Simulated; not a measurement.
# Na2Y: a trial structure relaxed, part 3 of 3

Where does Na2Y go from the start given, MoSi2 (C11b) type (I4/mmm, No. 139)?

DFT PBE, scalar-relativistic, plane waves, PAW. The steps go on from the part before.

## Step 4: Full relaxation

Input file input.yaml:

```yaml
crystal:
  lattice:
    - [-1.7219066074, 1.7219066074, 8.6414556252]
    - [1.7219066074, -1.7219066074, 8.6414556252]
    - [1.7219066074, 1.7219066074, -8.6414556252]
  atoms:
    - { symbol: Na, position: [0.6637962259, 0.6637962259, 0.0] }
    - { symbol: Na, position: [0.3362037741, 0.3362037741, 0.0] }
    - { symbol: "Y", position: [0.0, 0.0, 0.0] }
basis:
  ecutwfc: 420
kpoints:
  mp_grid: { grid: [18, 18, 18] }
hamiltonian:
  xc: pbe
scf:
  occupations: { method: gaussian, width: 0.1 }
output:
  forces: true
  stress: true
  eigenvalues: true
relax:
  adjacent_minimum: "off"
  f_tol: 0.01
  max_steps: 80
  cell: { stress_tol: 0.05 }
```

Started as:

```sh
$ dft run input.yaml --threads 1 --pin off --max-ram 2560MiB --backend cpu --events-out ev --progress --plain --runs-dir out
```

Output:

```text
Warning: RAYON_NUM_THREADS=1 ignored (pool sized by the plan → 1); use --threads N
basis.fft_grid_basis auto: the FFT boxes are laid along the combinations [[1, 0, 1], [0, 1, 1], [0, 0, 1]] of the cell's own vectors, 3.444, 3.444 and 8.978 Å long. The dense box has 24×24×64 points. Along the cell's own vectors, as sized, it would have 64×64×64, 7.11 times as many. Of the 16 symmetry operations that the crystal satisfies within crystal.symmetry.tolerance (time reversal apart; of a slab, those that keep its plane) the dense box along the cell's own vectors carries 16, and the one as laid loses 12 of those. basis.fft_grid_basis: typed keeps the cell's own vectors: state it where this run's energies or levels are differenced outside the engine with another run's, or held beside a run that keeps those vectors.
Engine: dft, aarch64-unknown-linux-gnu
Pseudopotentials: kind: paw
Pseudopotential: Na, paw, valence charge 9, recommended cutoff 420 eV (normal), Na.paw
Pseudopotential: Y, paw, valence charge 11, recommended cutoff 420 eV (normal), Y.paw
Functional definition: PBE
  parameter kappa = 0.804
  parameter beta = 0.06672455060314922
  exchange = pbe_x(kappa = kappa, mu = beta*pi^2/3)
  correlation = pbe_c(beta = beta)
Crystal: 3 atoms, lattice volume = 102.486 Å³
Basis set: ecut = 420 eV, 1981 PW (Γ), FFT grids on a1+a3, a2+a3, a3, exchange–correlation on 48×48×128 points (8 copies of the dense FFT grid, shifted against one another)
Bands: 19, of which v1, the nominal top of the filled ones, is band 15 counted from 1 (14 counted from 0)
Symmetry: 16 space group operations
Space group: I4/mmm (ITA 139), of the structure as read, at distance tolerance 4.7e-5 Å
k-points: 480 of 5832
Non-local potential: Na, projectors of the file, l = 0: 3, l = 1: 2, l = 2: 1
Non-local potential: Y, projectors of the file, l = 0: 3, l = 1: 2, l = 2: 2, l = 3: 1
PAW form: soft (Blöchl's): semilocal exchange-correlation on the pseudo side does not see the compensation charge
PAW one-centre angular grid: Na, 110 points (default); XC on 64 Gauss nodes
PAW one-centre angular grid: Y, 590 points (default); XC on 64 Gauss nodes
Initial density: superposition of atomic densities (neutral atoms: chi_scale 0, normalization atom), corrected by the library's trained network
Initial wavefunctions: pseudopotential atomic-orbital guess
Functional: x = pbe(κ = 0.804, μ = 0.2195149727645171), c = pbe(β = 0.06672455060314922)
SCF iter   1: F=—  HF=-6820.844058 eV  |F-HF|=—  |Δ(HF+E_count)|=         —  Δρ=3.31e-3  dr2=6.88e-2  ethr=1.77e-3  ⟨swp⟩=5.1  Hψ=38366  notcnv=0
preconditioner: auto → Kerker (q_TF=auto, 2.211 Å⁻¹)  [metal: Δε(μ)=0.002 eV  Ē_g=2.751 eV  σ=0.100 eV  W_gap=0.01  n_scr=22 (ndim 8)  ℏωp=8.2 eV  f_vac=0.000  D(μ)=3.21/eV (n_scr^D=22)]
SCF iter   2: F=—  HF=-6820.840086 eV  |F-HF|=—  |Δ(HF+E_count)|=   3.97e-3  Δρ=1.94e-3  dr2=2.56e-2  ethr=2.37e-4  ⟨swp⟩=1.0  Hψ=12962  notcnv=0
SCF iter   3: F=—  HF=-6820.837997 eV  |F-HF|=—  |Δ(HF+E_count)|=   2.09e-3  Δρ=3.95e-4  dr2=5.92e-4  ethr=8.82e-5  ⟨swp⟩=1.4  Hψ=9261  notcnv=0
SCF iter   4: F=—  HF=-6820.837900 eV  |F-HF|=—  |Δ(HF+E_count)|=   9.74e-5  Δρ=2.40e-4  dr2=6.53e-5  ethr=2.04e-6  ⟨swp⟩=2.2  Hψ=14490  notcnv=0
SCF iter   5: F=—  HF=-6820.837833 eV  |F-HF|=—  |Δ(HF+E_count)|=   6.69e-5  Δρ=6.19e-5  dr2=8.47e-6  ethr=2.25e-7  ⟨swp⟩=2.0  Hψ=13519  notcnv=0
SCF iter   6: F=—  HF=-6820.837832 eV  |F-HF|=—  |Δ(HF+E_count)|=   1.36e-6  Δρ=2.15e-5  dr2=1.04e-6  ethr=2.92e-8  ⟨swp⟩=2.8  Hψ=11918  notcnv=0
SCF iter   7: F=-6820.837832 eV  HF=-6820.837832 eV  |F-HF|=1.30e-8  |Δ(HF+E_count)|=   1.42e-7  Δρ=6.18e-6  dr2=8.01e-8  ethr=3.45e-10  ⟨swp⟩=3.5  Hψ=36780  notcnv=0
SCF 1 converged in 7 iterations: F = -6820.837832 eV  dr2 = 8.01e-8
relax step   1: F+E_penalty+E_count = -6820.83783156 eV  Δ(F+E_penalty+E_count) = +0.000e0 eV  max|allowed force component| = 9.162e-3 eV/Å  Δτ_max = 0.0000 Å  P = +0.018 GPa  Ω = 102.486 Å³  (7 SCF iters, dr2 threshold 1.00e-7 eV, accepted)
Crystal: 3 atoms, lattice volume = 102.476 Å³
Basis set: ecut = 420 eV, 1989 PW (Γ), FFT grids on a1+a3, a2+a3, a3, exchange–correlation on 48×48×128 points (8 copies of the dense FFT grid, shifted against one another)
Initial density: handed on by an earlier stage of this run
Initial wavefunctions: those handed on with the density
iter 1 solved again at ethr=6.66e-7 eV; its pass at ethr=3.10e-3 eV (dr2=1.93e-4 eV) is discarded
SCF iter   1: F=—  HF=-6820.839578 eV  |F-HF|=—  |Δ(HF+E_count)|=         —  Δρ=1.69e-4  dr2=1.11e-4  ethr=6.66e-7  ⟨swp⟩=2.0  Hψ=48979  notcnv=0
preconditioner: auto → Kerker (q_TF=auto, 2.211 Å⁻¹)  [metal: Δε(μ)=0.006 eV  Ē_g=2.767 eV  σ=0.100 eV  W_gap=0.03  n_scr=22 (ndim 8)  ℏωp=8.2 eV  f_vac=0.000  D(μ)=3.18/eV (n_scr^D=22)]
SCF iter   2: F=—  HF=-6820.839523 eV  |F-HF|=—  |Δ(HF+E_count)|=   5.43e-5  Δρ=1.08e-4  dr2=5.70e-5  ethr=3.84e-7  ⟨swp⟩=1.0  Hψ=9120  notcnv=0
SCF iter   3: F=—  HF=-6820.839514 eV  |F-HF|=—  |Δ(HF+E_count)|=   9.41e-6  Δρ=2.23e-5  dr2=1.74e-6  ethr=1.97e-7  ⟨swp⟩=1.9  Hψ=9787  notcnv=0
SCF iter   4: F=-6820.839513 eV  HF=-6820.839514 eV  |F-HF|=3.73e-8  |Δ(HF+E_count)|=   4.19e-7  Δρ=9.52e-6  dr2=9.98e-8  ethr=1.03e-9  ⟨swp⟩=5.1  Hψ=38523  notcnv=0
SCF 2 converged in 4 iterations: F = -6820.839513 eV  dr2 = 9.98e-8
relax step   2: F+E_penalty+E_count = -6820.83951348 eV  Δ(F+E_penalty+E_count) = -1.682e-3 eV  max|allowed force component| = 5.437e-4 eV/Å  Δτ_max = 0.0021 Å  P = +0.013 GPa  Ω = 102.476 Å³  energy of the carried Pulay correction = -8.692e-7 eV  (4 SCF iters, dr2 threshold 3.00e-7 eV, accepted)
Crystal: 3 atoms, lattice volume = 102.627 Å³
Basis set: ecut = 420 eV, 2013 PW (Γ), FFT grids on a1+a3, a2+a3, a3, exchange–correlation on 48×48×128 points (8 copies of the dense FFT grid, shifted against one another)
iter 1 solved again at ethr=1.64e-5 eV; its pass at ethr=3.10e-3 eV (dr2=4.75e-3 eV) is discarded
SCF iter   1: F=—  HF=-6820.842324 eV  |F-HF|=—  |Δ(HF+E_count)|=         —  Δρ=7.90e-4  dr2=4.78e-3  ethr=1.64e-5  ⟨swp⟩=1.1  Hψ=54069  notcnv=0
preconditioner: auto → Kerker (q_TF=auto, 2.210 Å⁻¹)  [metal: Δε(μ)=0.001 eV  Ē_g=2.792 eV  σ=0.100 eV  W_gap=0.01  n_scr=22 (ndim 8)  ℏωp=8.2 eV  f_vac=0.000  D(μ)=3.14/eV (n_scr^D=22)]
SCF iter   2: F=—  HF=-6820.841974 eV  |F-HF|=—  |Δ(HF+E_count)|=   3.51e-4  Δρ=3.91e-4  dr2=1.19e-3  ethr=1.64e-5  ⟨swp⟩=1.0  Hψ=9121  notcnv=0
SCF iter   3: F=—  HF=-6820.841873 eV  |F-HF|=—  |Δ(HF+E_count)|=   1.01e-4  Δρ=1.04e-4  dr2=2.78e-5  ethr=4.10e-6  ⟨swp⟩=1.3  Hψ=9260  notcnv=0
SCF iter   4: F=—  HF=-6820.841843 eV  |F-HF|=—  |Δ(HF+E_count)|=   2.93e-5  Δρ=5.63e-5  dr2=3.58e-6  ethr=9.57e-8  ⟨swp⟩=2.8  Hψ=16825  notcnv=0
SCF iter   5: F=—  HF=-6820.841843 eV  |F-HF|=—  |Δ(HF+E_count)|=   5.19e-7  Δρ=1.61e-5  dr2=1.07e-6  ethr=1.24e-8  ⟨swp⟩=2.0  Hψ=13440  notcnv=0
SCF iter   6: F=-6820.841842 eV  HF=-6820.841843 eV  |F-HF|=6.62e-8  |Δ(HF+E_count)|=   1.31e-7  Δρ=4.31e-6  dr2=1.02e-7  ethr=7.13e-10  ⟨swp⟩=3.1  Hψ=33119  notcnv=0
the search or the solves at the SCF's close seem to have found levels that the self-consistency loop had missed (the run counts 1). By its estimate they hold under 1e-12 electrons; where the run keeps them, the occupations were computed again with them
SCF 3 converged in 6 iterations: F = -6820.841842 eV  dr2 = 1.02e-7
relax step   3: F+E_penalty+E_count = -6820.84184248 eV  Δ(F+E_penalty+E_count) = -2.329e-3 eV  max|allowed force component| = 8.073e-3 eV/Å  Δτ_max = 0.0235 Å  P = +0.075 GPa  Ω = 102.627 Å³  energy of the carried Pulay correction = -7.171e-6 eV  (6 SCF iters, dr2 threshold 2.07e-7 eV, accepted)
Crystal: 3 atoms, lattice volume = 103.044 Å³
iter 1 solved again at ethr=4.99e-6 eV; its pass at ethr=3.10e-3 eV (dr2=1.45e-3 eV) is discarded
SCF iter   1: F=—  HF=-6820.842165 eV  |F-HF|=—  |Δ(HF+E_count)|=         —  Δρ=3.30e-4  dr2=1.51e-3  ethr=4.99e-6  ⟨swp⟩=2.6  Hψ=46714  notcnv=0
preconditioner: auto → Kerker (q_TF=auto, 2.209 Å⁻¹)  [metal: Δε(μ)=0.005 eV  Ē_g=2.784 eV  σ=0.100 eV  W_gap=0.03  n_scr=22 (ndim 8)  ℏωp=8.2 eV  f_vac=0.000  D(μ)=3.12/eV (n_scr^D=22)]
SCF iter   2: F=—  HF=-6820.842064 eV  |F-HF|=—  |Δ(HF+E_count)|=   1.02e-4  Δρ=1.69e-4  dr2=4.49e-4  ethr=4.99e-6  ⟨swp⟩=1.0  Hψ=9120  notcnv=0
SCF iter   3: F=—  HF=-6820.842016 eV  |F-HF|=—  |Δ(HF+E_count)|=   4.76e-5  Δρ=4.46e-5  dr2=1.41e-5  ethr=1.55e-6  ⟨swp⟩=1.2  Hψ=9205  notcnv=0
SCF iter   4: F=—  HF=-6820.841975 eV  |F-HF|=—  |Δ(HF+E_count)|=   4.10e-5  Δρ=1.75e-5  dr2=3.28e-7  ethr=4.85e-8  ⟨swp⟩=1.5  Hψ=9374  notcnv=0
SCF iter   5: F=—  HF=-6820.841975 eV  |F-HF|=—  |Δ(HF+E_count)|=   9.02e-8  Δρ=6.92e-6  dr2=5.74e-8  ethr=7.31e-11  ⟨swp⟩=5.2  Hψ=35895  notcnv=0
SCF iter   6: F=-6820.841975 eV  HF=-6820.841975 eV  |F-HF|=6.72e-10  |Δ(HF+E_count)|=   1.78e-8  Δρ=1.83e-6  dr2=5.94e-9  ethr=7.31e-11  ⟨swp⟩=4.1  Hψ=26834  notcnv=0
SCF 4 converged in 6 iterations: F = -6820.841975 eV  dr2 = 5.94e-9
relax step   4: F+E_penalty+E_count = -6820.84197495 eV  Δ(F+E_penalty+E_count) = -1.325e-4 eV  max|allowed force component| = 5.613e-3 eV/Å  Δτ_max = 0.0084 Å  P = -0.021 GPa  Ω = 103.044 Å³  energy of the carried Pulay correction = -1.313e-5 eV  (6 SCF iters, dr2 threshold 2.12e-8 eV, accepted)
Initial wavefunctions: pseudopotential atomic-orbital guess (no wavefunctions were taken with the density)
iter 1 solved again at ethr=2.83e-8 eV; its pass at ethr=3.10e-3 eV (dr2=8.20e-6 eV) is discarded
SCF iter   1: F=—  HF=-6820.841379 eV  |F-HF|=—  |Δ(HF+E_count)|=         —  Δρ=2.50e-4  dr2=1.63e-6  ethr=2.83e-8  ⟨swp⟩=3.9  Hψ=66530  notcnv=0
preconditioner: auto → Kerker (q_TF=auto, 2.209 Å⁻¹)  [metal: Δε(μ)=0.001 eV  Ē_g=2.784 eV  σ=0.100 eV  W_gap=0.01  n_scr=22 (ndim 8)  ℏωp=8.2 eV  f_vac=0.000  D(μ)=3.13/eV (n_scr^D=22)]
SCF iter   2: F=—  HF=-6820.841822 eV  |F-HF|=—  |Δ(HF+E_count)|=   4.43e-4  Δρ=1.26e-4  dr2=3.67e-7  ethr=5.64e-9  ⟨swp⟩=2.0  Hψ=13302  notcnv=0
SCF iter   3: F=—  HF=-6820.841977 eV  |F-HF|=—  |Δ(HF+E_count)|=   1.55e-4  Δρ=1.30e-5  dr2=8.83e-9  ethr=1.26e-9  ⟨swp⟩=2.0  Hψ=16189  notcnv=0
SCF iter   4: F=—  HF=-6820.841979 eV  |F-HF|=—  |Δ(HF+E_count)|=   1.65e-6  Δρ=8.56e-7  dr2=1.35e-9  ethr=3.04e-11  ⟨swp⟩=2.0  Hψ=16172  notcnv=0
SCF iter   5: F=—  HF=-6820.841979 eV  |F-HF|=—  |Δ(HF+E_count)|=   1.55e-9  Δρ=2.51e-7  dr2=6.88e-11  ethr=4.66e-12  ⟨swp⟩=2.0  Hψ=10356  notcnv=0
SCF iter   6: F=—  HF=-6820.841979 eV  |F-HF|=—  |Δ(HF+E_count)|=  2.00e-11  Δρ=1.04e-7  dr2=5.91e-11  ethr=1.00e-12  ⟨swp⟩=5.0  Hψ=36790  notcnv=0
SCF iter   7: F=-6820.841979 eV  HF=-6820.841979 eV  |F-HF|=1.36e-11  |Δ(HF+E_count)|=  9.09e-13  Δρ=4.40e-8  dr2=1.80e-11  ethr=1.00e-12  ⟨swp⟩=4.0  Hψ=35272  notcnv=0
SCF 5 converged in 7 iterations: F = -6820.841979 eV  dr2 = 1.80e-11
relax step   5: F+E_penalty+E_count = -6820.84197899 eV  Δ(F+E_penalty+E_count) = -4.032e-6 eV  max|allowed force component| = 5.615e-3 eV/Å  Δτ_max = 0.0000 Å  P = -0.021 GPa  Ω = 103.044 Å³  stress off target by 3.07e-2 GPa  SCF on the basis re-selected at this cell (its energy is not comparable with the rows above)  (7 SCF iters)
basis re-selected at this cell: Δ(F+E_penalty+E_count) = -4.032e-6 eV, ΔP = +0.000 GPa vs the last step (what re-selecting the basis moved, of the pressure what is left beyond the Pulay correction that the steps carried, after the strain that the cell walked since its last selection, with what the two solves' SCF thresholds leave and, on support functions, any second-order correction that the steps lacked; it is no measure of the basis error at this ecutwfc). This SCF's stress stands 3.07e-2 GPa from its target on what of the cell is left free (relax.cell.stress_tol is 5.00e-2 GPa) and its largest allowed force component is 5.61e-3 eV/Å (relax.f_tol is 1.00e-2 eV/Å): within both
SCF converged after 7 iterations
Free energy (F): -6820.841979 eV
Harris-Foulkes:  -6820.841979 eV  (|F-HF|=1.36e-11)
Internal energy: -6820.826309 eV  (E = F + TS)
E sigma→0 (E₀):  -6820.834144 eV
Entropy (-TS):   -0.015670 eV (-5.223 meV/atom)
Fermi energy:    4.365814 eV
--- Per-component energies (eV) ---
  E_band       = -611.035103
  E_kinetic    = 544.092778
  E_local      = -3514.284795  (includes V_loc(G=0)·N_el)
  E_nonlocal   = 280.758181
  E_hartree    = 1253.883461
  E_xc         = -249.124537
  E_vxc        = -296.395297  (∫ρ·V_xc dr)
  E_paw        = -3351.652741  (= ΣΔE_a)
  E_vpaw       = -132.972874  (= ΣTr[D̂ρ^β])
  E_aug_tail   = -0.000064  (compensation charges beyond the density's cutoff)
  E_ewald      = -1784.498591
  E_smearing   = -0.015670  (= −TS)
  E_closure    = 0.000000  (closes the sum)
  Σ components = -6820.841979   (vs F -6820.841979, Δ=0.00e0)
--- Forces (eV/Å), atoms counted from 1 ---
  atom   1  Na    -0.00000000    -0.00000000    -0.00561473
  atom   2  Na    -0.00000000    -0.00000000     0.00561473
  atom   3  Y      0.00000000     0.00000000     0.00000000
  max |Σ_I F_I| component: 1.73e-18 eV/Å
--- Stress (GPa, compression-positive) ---
       -0.016007       0.000000       0.000000
        0.000000      -0.016007       0.000000
        0.000000       0.000000      -0.030650
  P = ⅓ Tr σ = -0.0209 GPa (-0.209 kbar)
--- Band table (eV; the first three rows and the last of 480) ---
  k-point 0: bands = ["-48.2631", "-48.2625", "-38.9384", "-20.1816", "-20.1741", "-20.1741", "-20.1714", "-20.1714", "-20.1690", "-18.9811", "-18.6512", "-18.6512", "0.3627", "2.2720", "2.7612", "4.0977", "5.0015", "7.5630", "7.5630"]
  k-point 1: bands = ["-48.2630", "-48.2624", "-38.9360", "-20.1812", "-20.1757", "-20.1754", "-20.1728", "-20.1727", "-20.1685", "-18.9780", "-18.6652", "-18.6637", "0.4633", "2.3670", "2.8114", "4.1718", "5.0579", "7.3274", "7.4315"]
  k-point 2: bands = ["-48.2626", "-48.2620", "-38.9293", "-20.1808", "-20.1798", "-20.1792", "-20.1763", "-20.1762", "-20.1676", "-18.9692", "-18.7045", "-18.6996", "0.7580", "2.6485", "2.9577", "4.3909", "5.2216", "7.0199", "7.0841"]
  k-point 479: bands = ["-48.2631", "-48.2625", "-38.9384", "-20.1830", "-20.1742", "-20.1742", "-20.1714", "-20.1714", "-20.1675", "-18.9811", "-18.6512", "-18.6512", "0.5706", "1.4451", "3.6918", "4.0975", "4.8882", "7.5639", "7.5639"]
--- Relaxed structure (4 steps of the walk, 4 accepted, 1 SCFs on fresh bases) ---
  F+E_penalty+E_count = -6820.84197899 eV   max|allowed force component| = 5.615e-3 eV/Å   (the final SCF, on the basis selected at the relaxed cell)
  cell:  # Å, volume = 103.0444 Å³
    - [-1.7046326429425125, 1.7046326429425125, 8.865489123630534]
    - [1.7046326429425125, -1.7046326429425125, 8.865489123630534]
    - [1.7046326429425125, 1.7046326429425125, -8.865489123630534]
  atoms:
    - { symbol: Na, position: [0.6630512397309717, 0.6630512397309717, -3.1894352361736144e-35] }
    - { symbol: Na, position: [0.3369487602690286, 0.3369487602690286, -2.4903809378341927e-35] }
    - { symbol: Y, position: [3.3457393276005657e-20, 3.3457393276005705e-20, 5.679816174007807e-35] }
```

Wall time 4.1 min (1 thread of Arm Neoverse V1, shared host); peak memory 0.94 GiB.

The steps of the relaxation:

| step | energy from step 1 (eV/cell) | largest force component (eV/Å) | pressure (GPa) | volume (Å³) |
| --- | --- | --- | --- | --- |
| 1 | 0.0000 | 0.0092 | 0.02 | 102.49 |
| 2 | -0.0017 | 0.0005 | 0.01 | 102.48 |
| 3 | -0.0040 | 0.0081 | 0.08 | 102.63 |
| 4 | -0.0041 | 0.0056 | -0.02 | 103.04 |
| 5 | -0.0041 | 0.0056 | -0.02 | 103.04 |

Step 1 is the start. Step 5 repeats the geometry before it on a plane-wave basis chosen anew for that cell, so its energy need not be comparable with the rows above.

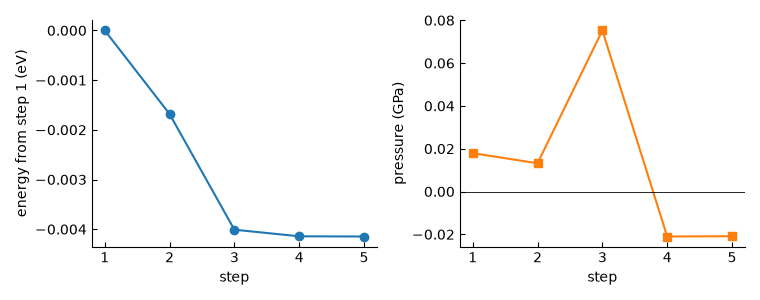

Energy and pressure along the relaxation.

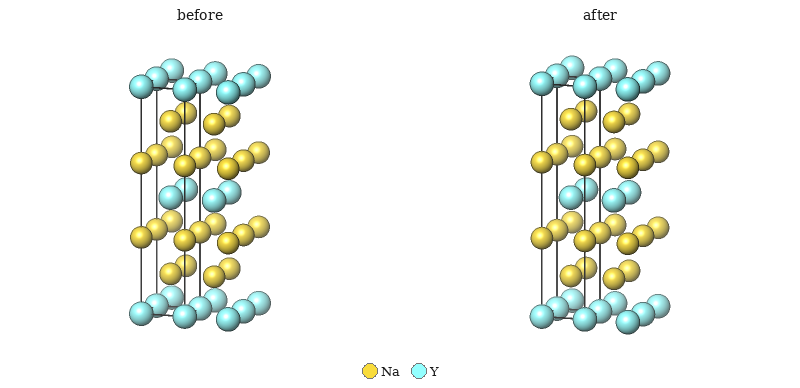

Before and after, at one scale.

Lengths and angles in the start's conventional setting:

|  | before | after | change |
| --- | --- | --- | --- |
| a (Å) | 3.444 | 3.409 | -1.0 % |
| b (Å) | 3.444 | 3.409 | -1.0 % |
| c (Å) | 17.283 | 17.731 | +2.6 % |
| volume (Å³/atom) | 34.16 | 34.35 | +0.5 % |
| shortest distance (Å) | 3.444 | 3.409 | -1.0 % |
| space group (0.01 Å) | I4/mmm | I4/mmm | same |

The run keeps the 16 symmetry operations of the start, so it could not have lowered the symmetry.

## Step 5: Changed: accuracy low

Input file input.yaml:

```yaml
crystal:
  lattice:
    - [-1.7046326429, 1.7046326429, 8.8654891236]
    - [1.7046326429, -1.7046326429, 8.8654891236]
    - [1.7046326429, 1.7046326429, -8.8654891236]
  atoms:
    - { symbol: Na, position: [0.6630512397, 0.6630512397, 0.0] }
    - { symbol: Na, position: [0.3369487603, 0.3369487603, 0.0] }
    - { symbol: "Y", position: [0.0, 0.0, 0.0] }
basis:
  ecutwfc: 420
kpoints:
  mp_grid: { grid: [18, 18, 18] }
hamiltonian:
  xc: pbe
scf:
  occupations: { method: gaussian, width: 0.1 }
output:
  forces: true
  eigenvalues: true
  stress: true
accuracy: low
```

Started as:

```sh
$ dft run input.yaml --threads 1 --pin off --max-ram 2560MiB --backend cpu --events-out ev --progress --plain --runs-dir out
```

Output (excerpt; [...] marks lines left out):

```text
Warning: RAYON_NUM_THREADS=1 ignored (pool sized by the plan → 1); use --threads N
[...]
[... 4 set-up lines as earlier in the session ...]
[...]
Crystal: 3 atoms, lattice volume = 103.044 Å³
[...]
--- Stress (GPa, compression-positive) ---
       -0.015945       0.000000       0.000000
        0.000000      -0.015945       0.000000
        0.000000       0.000000      -0.030738
  P = ⅓ Tr σ = -0.0209 GPa (-0.209 kbar)
--- Band table (eV; the first three rows and the last of 480) ---
  k-point 0: bands = ["-48.2633", "-48.2626", "-38.9384", "-20.1817", "-20.1743", "-20.1743", "-20.1716", "-20.1716", "-20.1691", "-18.9811", "-18.6513", "-18.6513", "0.3627", "2.2720", "2.7611", "4.0977", "5.0014", "7.5630", "7.5630"]
[...]
```

Run time: 53 s. Hardware: 1 thread of Arm Neoverse V1, shared host; peak memory 0.87 GiB.

```csv
run,ending,energy change,pressure (GPa),gap (eV),force (eV/Å),cycles,time
step 4,converged,0,0.0,0.00,0.01,-,4.1 min
variant,converged,0.0 meV/atom,0.0,0.00,0.01,7,53 s
```

The changed input (accuracy level) leaves the energy the same to the digits printed.

## Step 6: Results

This closing draws on all 3 parts. Changes of volume or cell count from the first structure of part 1.

Formation energies count from the elements, computed with the same settings in runs not shown here.

```
                          quantity                                                                       value
               cell (conventional)  a = 3.409 Å, b = 3.409 Å, c = 17.731 Å, α = 90.00°, β = 90.00°, γ = 90.00°
                       space group                                                            I4/mmm (No. 139)
                            volume                                                               34.35 Å³/atom
                   gap on the mesh                                                                none (metal)
formation energy from the elements                                                              +0.222 eV/atom
```

The space group stayed I4/mmm, and from the first guess the volume went from 21.91 to 34.35 Å³/atom. The formation energy of +0.22 eV/atom is positive, so the elements lie lower than this structure; another structure of the compound can lie lower.
